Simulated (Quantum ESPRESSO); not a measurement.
# HfO2, fluorite type, strained in the (001) plane: a series in biaxial strain in the plane, part 2 of 6

Wanted: a table for HfO2, fluorite type, strained in the (001) plane against biaxial strain in the plane, and what can be fitted to it.

Quantum ESPRESSO 7.5; plane-wave DFT, PBE, JTH PAW pseudopotentials.

So far. Step 2 (Relaxing cell and ions of the reference):  The last row is no step: it is a fresh SCF in the final cell with a new plane-wave basis, +1 meV from the row before.

**3. Relaxing cell and ions, -4 %**

What the set-up leaves free in this member is relaxed.

The input, m0.relax.in:

```
&control
  prefix = 'm0.relax'
  outdir = './out'
  pseudo_dir = './pseudo'
  nstep = 40
  forc_conv_thr = 0.001
  calculation = 'vc-relax'
/
&system
  ibrav = 0
  nat = 6
  ntyp = 2
  ecutwfc = 56
  ecutrho = 448
  occupations = 'fixed'
/
&electrons
  conv_thr = 1e-10
  mixing_beta = 0.6
  electron_maxstep = 120
/
&ions
/
&cell
  cell_dofree = 'z'
  press_conv_thr = 0.3
/
ATOMIC_SPECIES
  Hf  178.4900  Hf.GGA_PBE-JTH.UPF
  O   15.9990  O.GGA_PBE-JTH.UPF
CELL_PARAMETERS angstrom
  3.43943698656000 0.00000000000000 0.00000000000000
  0.00000000000000 3.43943698656000 0.00000000000000
  0.00000000000000 0.00000000000000 5.06677199900000
ATOMIC_POSITIONS crystal
  Hf  0.000000000000 0.000000000000 0.000000000000
  O   0.500000000000 0.000000000000 0.250000100900
  O   0.000000000000 0.500000000000 0.250000100900
  Hf  0.500000000000 0.500000000000 0.500000000000
  O   0.500000000000 0.000000000000 0.749999899100
  O   0.000000000000 0.500000000000 0.749999899100
K_POINTS automatic
  8 8 6 0 0 0
```

The run is started by

```console
$ OMP_NUM_THREADS=1 mpirun -n 4 pw.x -nk 4 -in m0.relax.in > m0.relax.out
```

Log:

```text
[banner, memory and clock lines left out]
Program PWSCF v.7.5 starts
[citation notice left out]

[...]
Message from routine setup:
[...]
bravais-lattice index     =            0
     lattice parameter (alat)  =       6.4996  a.u.
     unit-cell volume          =     404.4852 (a.u.)^3
     number of atoms/cell      =            6
     number of atomic types    =            2
     number of electrons       =        48.00
     number of Kohn-Sham states=           24
     kinetic-energy cutoff     =      56.0000  Ry
     charge density cutoff     =     448.0000  Ry
     scf convergence threshold =      1.0E-10
     mixing beta               =       0.6000
     number of iterations used =            8  plain     mixing
     energy convergence thresh.=      1.0E-04
     force convergence thresh. =      1.0E-03
     press convergence thresh. =      3.0E-01
     Exchange-correlation= SLA PW PBX PBC
                           (   1   4   3   4   0   0   0)
     nstep                     =           40

[...]
PseudoPot. # 1 for Hf read from file:
     ./pseudo/Hf.GGA_PBE-JTH.UPF
     Pseudo is Projector augmented-wave + core cor, Zval = 12.0
     Generated using ATOMPAW code
     Shape of augmentation charge: SINC**2
     Using radial grid of 1119 points,  6 beta functions with:
                l(1) =   0
                l(2) =   0
                l(3) =   1
                l(4) =   1
                l(5) =   2
                l(6) =   2
     Q(r) pseudized with 0 coefficients

     PseudoPot. # 2 for O  read from file:
     ./pseudo/O.GGA_PBE-JTH.UPF
     Pseudo is Projector augmented-wave + core cor, Zval =  6.0
     Generated using ATOMPAW code
     Shape of augmentation charge: SINC**2
     Using radial grid of  943 points,  4 beta functions with:
                l(1) =   0
                l(2) =   0
                l(3) =   1
                l(4) =   1
     Q(r) pseudized with 0 coefficients

     atomic species   valence    mass     pseudopotential
     Hf               12.00   178.49000     Hf( 1.00)
     O                 6.00    15.99900     O ( 1.00)

     16 Sym. Ops., with inversion, found

[...]
number of k points=    60
[...]
Dense  grid:    64641 G-vectors     FFT dimensions: (  45,  45,  72)

     Smooth grid:    22953 G-vectors     FFT dimensions: (  32,  32,  45)

     Initial potential from superposition of free atoms

     starting charge      47.9961, renormalised to      48.0000
     Starting wfcs are   68 randomized atomic wfcs
     Checking if some PAW data can be deallocated...

     per-process dynamical memory:    66.6 Mb

     Self-consistent Calculation

     iteration #  1     ecut=    56.00 Ry     beta= 0.60
     Davidson diagonalization with overlap
     ethr =  1.00E-02,  avg # of iterations =  1.0

     total energy              =   -1559.10304409 Ry
     estimated scf accuracy    <       2.11973322 Ry

     iteration #  2     ecut=    56.00 Ry     beta= 0.60
[...]
total energy              =   -1559.79681512 Ry
     estimated scf accuracy    <       1.20333059 Ry

     iteration #  3     ecut=    56.00 Ry     beta= 0.60
[...]
total energy              =   -1559.98636354 Ry
     estimated scf accuracy    <       0.02548443 Ry

     iteration #  4     ecut=    56.00 Ry     beta= 0.60
[...]
total energy              =   -1560.01626725 Ry
     estimated scf accuracy    <       0.06588174 Ry

     iteration #  5     ecut=    56.00 Ry     beta= 0.60
[...]
total energy              =   -1560.00640648 Ry
     estimated scf accuracy    <       0.02557504 Ry

     iteration #  6     ecut=    56.00 Ry     beta= 0.60
[...]
total energy              =   -1560.01200501 Ry
     estimated scf accuracy    <       0.00011720 Ry

[...]
iteration #  9     ecut=    56.00 Ry     beta= 0.60
[...]
total energy              =   -1560.01226512 Ry
     estimated scf accuracy    <       0.00000476 Ry

     iteration # 10     ecut=    56.00 Ry     beta= 0.60
[...]
total energy              =   -1560.01226559 Ry
     estimated scf accuracy    <       0.00000076 Ry

     iteration # 11     ecut=    56.00 Ry     beta= 0.60
[...]
total energy              =   -1560.01226583 Ry
     estimated scf accuracy    <          5.8E-09 Ry

     iteration # 12     ecut=    56.00 Ry     beta= 0.60
[...]
End of self-consistent calculation

          k = 0.0000 0.0000 0.0000 (  2871 PWs)   bands (ev):

   -46.5753 -46.5481 -15.7672 -15.2632 -15.2632 -15.1032 -15.1032 -15.0813
    -5.0767  -2.9847  -2.5365  -1.6104   7.1488   8.2928   8.2928   8.3411
    10.5458  10.5458  12.6524  12.6524  13.1594  13.7313  13.7313  13.8841

          k = 0.0000 0.0000 0.1131 (  2855 PWs)   bands (ev):

   -46.5735 -46.5499 -15.7264 -15.2526 -15.2526 -15.1334 -15.1141 -15.1141
    -4.9240  -2.9095  -2.7361  -1.7258   7.4648   8.3877   8.3877   8.6452
    10.2554  10.2554  12.4859  12.8994  12.8994  13.3430  13.7429  13.7429

[...]
highest occupied level (ev):    14.3579

!    total energy              =   -1560.01226584 Ry
     total all-electron energy =     -1560.012266 Ry
     estimated scf accuracy    <          4.2E-11 Ry

     The total energy is the sum of the following terms:
     one-electron contribution =     -34.82221038 Ry
     hartree contribution      =      50.32634891 Ry
     xc contribution           =     -82.19837102 Ry
     ewald contribution        =    -279.02305907 Ry
     one-center paw contrib.   =   -1214.29497428 Ry

     convergence has been achieved in  12 iterations

     Forces acting on atoms (cartesian axes, Ry/au):

     atom    1 type  1   force =     0.00000000    0.00000000    0.00000000
     atom    2 type  2   force =     0.00000000    0.00000000   -0.00000139
     atom    3 type  2   force =     0.00000000    0.00000000   -0.00000139
     atom    4 type  1   force =     0.00000000    0.00000000    0.00000000
     atom    5 type  2   force =     0.00000000    0.00000000    0.00000139
     atom    6 type  2   force =     0.00000000    0.00000000    0.00000139

     Total force =     0.000003     Total SCF correction =     0.000009
     SCF correction compared to forces is large: reduce conv_thr to get better values

     Computing stress (Cartesian axis) and pressure

          total   stress  (Ry/bohr**3)                   (kbar)     P=      243.24
   0.00213914   0.00000000   0.00000000          314.68        0.00        0.00
   0.00000000   0.00213914   0.00000000            0.00      314.68        0.00
   0.00000000   0.00000000   0.00068235            0.00        0.00      100.38

     BFGS Geometry Optimization
     Energy error            =      4.6E-03 Ry
     Gradient error          =      1.4E-06 Ry/Bohr
     Cell gradient error     =      1.0E+02 kbar

     number of scf cycles    =   1
     number of bfgs steps    =   0

     enthalpy           new  =   -1560.0122658404 Ry

     new trust radius        =       0.0686167490 bohr
     new conv_thr            =            1.0E-10 Ry

     new unit-cell volume =    411.38528 a.u.^3 (    60.96101 Ang^3 )
     density =     11.46712 g/cm^3

CELL_PARAMETERS (angstrom)
   3.439436987   0.000000000   0.000000000
   0.000000000   3.439436987   0.000000000
   0.000000000   0.000000000   5.153205114

ATOMIC_POSITIONS (crystal)
Hf               0.0000000000        0.0000000000        0.0000000000
O                0.5000000000        0.0000000000        0.2499999561
O                0.0000000000        0.5000000000        0.2499999561
Hf               0.5000000000        0.5000000000        0.5000000000
O                0.5000000000        0.0000000000        0.7500000439
O                0.0000000000        0.5000000000        0.7500000439

[...]
NEW-OLD atomic charge density approx. for the potential
     New effective cutoffs (rho, wfc):  447.43   55.98

     per-process dynamical memory:    74.1 Mb

[...]
!    total energy              =   -1560.01431304 Ry
[...]
Total force =     0.000000     Total SCF correction =     0.000003
[...]
number of bfgs steps    =   1
[...]
new trust radius        =       0.0070247330 bohr
[...]
!    total energy              =   -1560.01434244 Ry
[...]
Total force =     0.000000     Total SCF correction =     0.000000
[...]
number of bfgs steps    =   2
[...]
new trust radius        =       0.0002213961 bohr
[...]
!    total energy              =   -1560.01434248 Ry
[...]
Total force =     0.000000     Total SCF correction =     0.000000
[...]
Self-consistent Calculation

     iteration #  1     ecut=    56.00 Ry     beta= 0.60
     Davidson diagonalization with overlap
     ethr =  1.00E-06,  avg # of iterations =  7.1

     total energy              =   -1559.16199256 Ry
     estimated scf accuracy    <       2.05492535 Ry

[...]
iteration # 17     ecut=    56.00 Ry     beta= 0.60
[...]
End of self-consistent calculation

          k = 0.0000 0.0000 0.0000 (  2887 PWs)   bands (ev):

   -46.9297 -46.9056 -16.0583 -15.5934 -15.5934 -15.4501 -15.4501 -15.4175
    -5.2495  -3.1205  -2.8481  -1.8470   6.9778   8.1306   8.1306   8.1877
    10.3165  10.3165  12.4728  12.4728  12.7745  13.5212  13.5439  13.5439

          k = 0.0000 0.0000 0.1114 (  2895 PWs)   bands (ev):

   -46.9280 -46.9072 -16.0199 -15.5839 -15.5839 -15.4657 -15.4598 -15.4598
    -5.1050  -3.0500  -3.0356  -1.9524   7.2798   8.2241   8.2241   8.4766
    10.0414  10.0414  12.1212  12.7061  12.7061  12.9943  13.5509  13.5509

[...]
k = 0.0000 0.2500 0.1114 (
```

Wall time 2.2 min (4 MPI ranks of Arm Neoverse V1, shared host); peak memory 0.59 GiB.

Step by step:

```
step  energy less that of the first step (eV)  largest force (eV/Å)  volume (Å³)
   1                                   0.0000                0.0000        59.94
   2                                  -0.0279                0.0000        60.96
   3                                  -0.0283                0.0000        60.86
   4                                  -0.0283                0.0000        60.85
   5                                  -0.0322                0.0000        60.85
```

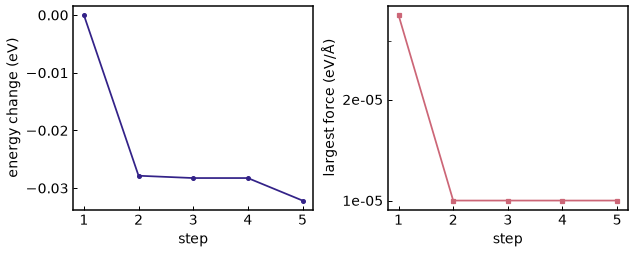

Energy and largest force along the relaxation.

```
conventional cell, symmetrised  before  after  change
                         a (Å)   3.439  3.439  +0.0 %
                         b (Å)   3.439  3.439  +0.0 %
                         c (Å)   5.067  5.144  +1.5 %
              volume (Å³/atom)    9.99  10.14  +1.5 %
```

 The last row is no step: it is a fresh SCF in the final cell with a new plane-wave basis, -4 meV from the row before.

Read from the output:

- free energy: -21225.0803 eV
- valence top, on the run's zero: 14.16 eV

**4. SCF with pw.x, -4 %**

The self-consistent run of this member.

The input, m0.scf.in:

```
&control
  prefix = 'm0.scf'
  outdir = './out'
  pseudo_dir = './pseudo'
  calculation = 'scf'
  tprnfor = .true.
/
&system
  ibrav = 0
  nat = 6
  ntyp = 2
  ecutwfc = 45
  ecutrho = 360
  occupations = 'fixed'
  nbnd = 28
/
&electrons
  conv_thr = 1e-09
  mixing_beta = 0.6
  electron_maxstep = 120
/
ATOMIC_SPECIES
  Hf  178.4900  Hf.GGA_PBE-JTH.UPF
  O   15.9990  O.GGA_PBE-JTH.UPF
CELL_PARAMETERS angstrom
  3.43943698700000 0.00000000000000 0.00000000000000
  0.00000000000000 3.43943698700000 0.00000000000000
  0.00000000000000 0.00000000000000 5.14400024500000
ATOMIC_POSITIONS crystal
  Hf  0.000000000000 0.000000000000 0.000000000000
  O   0.500000000000 0.000000000000 0.249999915100
  O   0.000000000000 0.500000000000 0.249999915100
  Hf  0.500000000000 0.500000000000 0.500000000000
  O   0.500000000000 0.000000000000 0.750000084900
  O   0.000000000000 0.500000000000 0.750000084900
K_POINTS automatic
  8 8 6 0 0 0
```

The run is started by

```console
$ OMP_NUM_THREADS=1 mpirun -n 4 pw.x -nk 4 -in m0.scf.in > m0.scf.out
```

Log:

```text
[banner, memory and clock lines left out]
Program PWSCF v.7.5 starts
[citation notice left out]

[...]
Message from routine setup:
[...]
bravais-lattice index     =            0
     lattice parameter (alat)  =       6.4996  a.u.
     unit-cell volume          =     410.6504 (a.u.)^3
     number of atoms/cell      =            6
     number of atomic types    =            2
     number of electrons       =        48.00
     number of Kohn-Sham states=           28
     kinetic-energy cutoff     =      45.0000  Ry
     charge density cutoff     =     360.0000  Ry
     scf convergence threshold =      1.0E-09
     mixing beta               =       0.6000
     number of iterations used =            8  plain     mixing
     Exchange-correlation= SLA PW PBX PBC
                           (   1   4   3   4   0   0   0)

[...]
PseudoPot. # 1 for Hf read from file:
     ./pseudo/Hf.GGA_PBE-JTH.UPF
     Pseudo is Projector augmented-wave + core cor, Zval = 12.0
     Generated using ATOMPAW code
     Shape of augmentation charge: SINC**2
     Using radial grid of 1119 points,  6 beta functions with:
                l(1) =   0
                l(2) =   0
                l(3) =   1
                l(4) =   1
                l(5) =   2
                l(6) =   2
     Q(r) pseudized with 0 coefficients

     PseudoPot. # 2 for O  read from file:
     ./pseudo/O.GGA_PBE-JTH.UPF
     Pseudo is Projector augmented-wave + core cor, Zval =  6.0
     Generated using ATOMPAW code
     Shape of augmentation charge: SINC**2
     Using radial grid of  943 points,  4 beta functions with:
                l(1) =   0
                l(2) =   0
                l(3) =   1
                l(4) =   1
     Q(r) pseudized with 0 coefficients

     atomic species   valence    mass     pseudopotential
     Hf               12.00   178.49000     Hf( 1.00)
     O                 6.00    15.99900     O ( 1.00)

     16 Sym. Ops., with inversion, found

[...]
number of k points=    60
[...]
Dense  grid:    47379 G-vectors     FFT dimensions: (  40,  40,  60)

     Smooth grid:    16753 G-vectors     FFT dimensions: (  27,  27,  45)

     Initial potential from superposition of free atoms

     starting charge      47.9961, renormalised to      48.0000
     Starting wfcs are   68 randomized atomic wfcs
     Checking if some PAW data can be deallocated...

     per-process dynamical memory:    49.0 Mb

     Self-consistent Calculation

     iteration #  1     ecut=    45.00 Ry     beta= 0.60
     Davidson diagonalization with overlap
     ethr =  1.00E-02,  avg # of iterations =  2.0

     total energy              =   -1559.09801077 Ry
     estimated scf accuracy    <       2.12466203 Ry

     iteration #  2     ecut=    45.00 Ry     beta= 0.60
[...]
total energy              =   -1559.70566687 Ry
     estimated scf accuracy    <       1.47759416 Ry

     iteration #  3     ecut=    45.00 Ry     beta= 0.60
[...]
total energy              =   -1560.00013119 Ry
     estimated scf accuracy    <       0.01309215 Ry

     iteration #  4     ecut=    45.00 Ry     beta= 0.60
[...]
total energy              =   -1560.00425193 Ry
     estimated scf accuracy    <       0.02440147 Ry

     iteration #  5     ecut=    45.00 Ry     beta= 0.60
[...]
total energy              =   -1560.00909235 Ry
     estimated scf accuracy    <       0.00019730 Ry

     iteration #  6     ecut=    45.00 Ry     beta= 0.60
[...]
total energy              =   -1560.00835841 Ry
     estimated scf accuracy    <       0.00530153 Ry

[...]
iteration # 10     ecut=    45.00 Ry     beta= 0.60
[...]
total energy              =   -1560.00903166 Ry
     estimated scf accuracy    <       0.00000037 Ry

     iteration # 11     ecut=    45.00 Ry     beta= 0.60
[...]
total energy              =   -1560.00903172 Ry
     estimated scf accuracy    <          3.0E-09 Ry

     iteration # 12     ecut=    45.00 Ry     beta= 0.60
[...]
total energy              =   -1560.00903172 Ry
     estimated scf accuracy    <          1.8E-09 Ry

     iteration # 13     ecut=    45.00 Ry     beta= 0.60
[...]
End of self-consistent calculation

          k = 0.0000 0.0000 0.0000 (  2093 PWs)   bands (ev):

   -46.9281 -46.9041 -16.0569 -15.5915 -15.5915 -15.4478 -15.4478 -15.4153
    -5.2508  -3.1220  -2.8493  -1.8485   6.9783   8.1310   8.1310   8.1884
    10.3171  10.3171  12.4741  12.4741  12.7754  13.5229  13.5462  13.5462
    17.4671  17.8529  18.2769  20.4416

          k = 0.0000 0.0000 0.1114 (  2097 PWs)   bands (ev):

   -46.9265 -46.9057 -16.0183 -15.5819 -15.5819 -15.4638 -15.4576 -15.4576
    -5.1063  -3.0515  -3.0368  -1.9540   7.2802   8.2244   8.2244   8.4772
    10.0421  10.0421  12.1223  12.7075  12.7075  12.9959  13.5530  13.5530
    17.8445  17.9708  18.3617  19.6805

[...]
highest occupied, lowest unoccupied level (ev):    14.1594   17.4671

!    total energy              =   -1560.00903172 Ry
     total all-electron energy =     -1560.009032 Ry
     estimated scf accuracy    <          6.2E-11 Ry

     The total energy is the sum of the following terms:
     one-electron contribution =     -36.71281163 Ry
     hartree contribution      =      50.76896701 Ry
     xc contribution           =     -82.11252512 Ry
     ewald contribution        =    -277.65461712 Ry
     one-center paw contrib.   =   -1214.29804487 Ry

     convergence has been achieved in  13 iterations

     Forces acting on atoms (cartesian axes, Ry/au):

     atom    1 type  1   force =     0.00000000    0.00000000    0.00000000
     atom    2 type  2   force =     0.00000000    0.00000000    0.00000050
     atom    3 type  2   force =     0.00000000    0.00000000    0.00000050
     atom    4 type  1   force =     0.00000000    0.00000000    0.00000000
     atom    5 type  2   force =     0.00000000    0.00000000   -0.00000050
     atom    6 type  2   force =     0.00000000    0.00000000   -0.00000050

     Total force =     0.000001     Total SCF correction =     0.000000

[...]
```

It took 29 s on 4 MPI ranks; peak memory 0.44 GiB.

Read from the output:

- free energy: -21225.0042 eV
- conduction bottom, on the run's zero: 17.47 eV
- gap by band count: 3.308 eV

(Continued in part 3 of 6.)

[Logs are printed without paths, hosts, clocks, repeated set-up lines and the standing remarks that a program may print on its own settings, such as how far it seeks lower states.]

[Hosts, paths, dates, database ids (printed as entryN), source tags and the programs' standing remarks are cut or masked in the printed files.]

[Maps of the electrostatic potential energy from the unnamed code leave out the sawtooth potential of an applied field or a dipole correction, so their vacuum need not be flat; planar profiles and work functions include it.]
